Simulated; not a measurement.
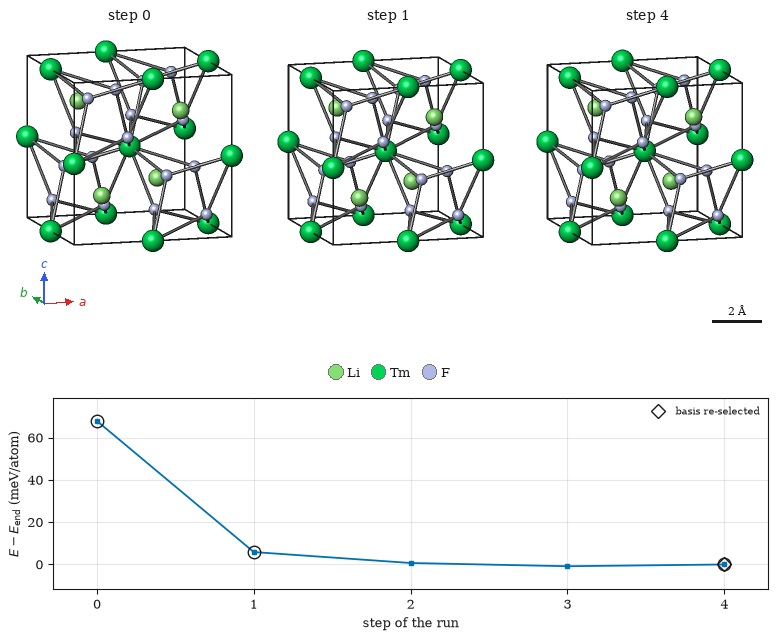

Frames of a relaxation of solid LiTmF₄ (a generated structure, set up in F-43m) (coarse preliminary run), marked on the history of the run. A ball-and-stick model of the conventional cell (4 times the calculation's cell), seen slightly off an axis. Lengths and directions refer to the drawn axes.

Computed with DFT PBE, scalar-relativistic, plane waves, PAW; 4f electrons in the core of a trivalent norm-conserving potential.

The input:
```yaml
crystal:
  lattice:
    - [0.0, 3.409383, 3.409383]
    - [3.409383, 0.0, 3.409383]
    - [3.409383, 3.409383, 0.0]
  atoms:
    - { symbol: Li, position: [0.75, 0.75, 0.75] }
    - { symbol: Tm, position: [0.5, 0.5, 0.5] }
    - { symbol: F, position: [0.63015576, 0.12328141, 0.12328141] }
    - { symbol: F, position: [0.12328141, 0.12328141, 0.12328141] }
    - { symbol: F, position: [0.12328141, 0.63015576, 0.12328141] }
    - { symbol: F, position: [0.12328141, 0.12328141, 0.63015576] }
basis:
  ecutwfc: 690
kpoints:
  mp_grid: { grid: [4, 4, 4] }
hamiltonian:
  xc: pbe
  pseudopotentials:
    kind: paw
    paw: { Tm: "pseudopotentials/pbe/nc/lanthanide_3plus/Tm.nc.paw" }
scf:
  occupations: { method: gaussian, width: 0.1 }
  lower_state_search: "off"
output:
  forces: true
  stress: true
  eigenvalues: true
relax:
  adjacent_minimum: "off"
  f_tol: 0.04
  max_steps: 70
  cell: { stress_tol: 0.4 }
```

Command:
```bash
dft run input.yaml --threads 1 --pin off --max-ram 2560MiB --backend cpu --events-out ev --progress --plain --runs-dir out
```

Describe the path.

The largest moves relative to the cell, 0.022 Å, are those of F3, F4, F5 and F6. F5 goes along [−1 1 1]. Li and Tm stay in place. The drawn cell changes as follows: a = b = c 6.819 → 6.493 Å (−4.8 %); the volume changes by −13.7 %. Some distances before and after: Li1–Tm2 2.953 → 2.811 Å, Tm2–F3 2.831 → 2.691 Å. The space group stays F-43m (No. 216). Over 3 accepted moves (4 points after the start) the energy falls by 67.9 meV per atom. The largest force component goes from 0.31 to 0.0016 eV/Å. Pressure: −9.62 GPa at the start and −0.31 GPa at the end. The SCF was repeated once at an unchanged geometry on a basis and grid sized afresh for the cell, which shifted the energy by 0.8 meV per atom at most. Energy changes below include the shifts from bases selected anew. From step 0 to 1: F atoms move most (0.05 Å), volume −13.9 %, energy −62.0 meV per atom. From step 1 to 4: F atoms move most (0.03 Å), volume +0.3 %, energy −5.9 meV per atom.

| step | E − E(0), meV/atom | largest force component, eV/Å | pressure, GPa | volume, Å³/atom | note |
| --- | --- | --- | --- | --- | --- |
| 0 | 0.00 | 0.3110 | -9.62 | 13.210 |  |
| 1 | -62.03 | 0.4502 | 0.39 | 11.372 |  |
| 2 | -67.21 | 0.2116 | 0.62 | 11.294 |  |
| 3 | -68.74 | 0.0015 | -0.21 | 11.405 |  |
| 4 | -67.91 | 0.0016 | -0.31 | 11.405 | same geometry, new basis |

Timing: the PBE cell relaxation behind this (6 atoms in its input) took 26 s of wall time on one thread of Intel Xeon at 2.7 GHz, with a peak memory of 0.38 GiB. The host was shared with other jobs. The program was a development build.
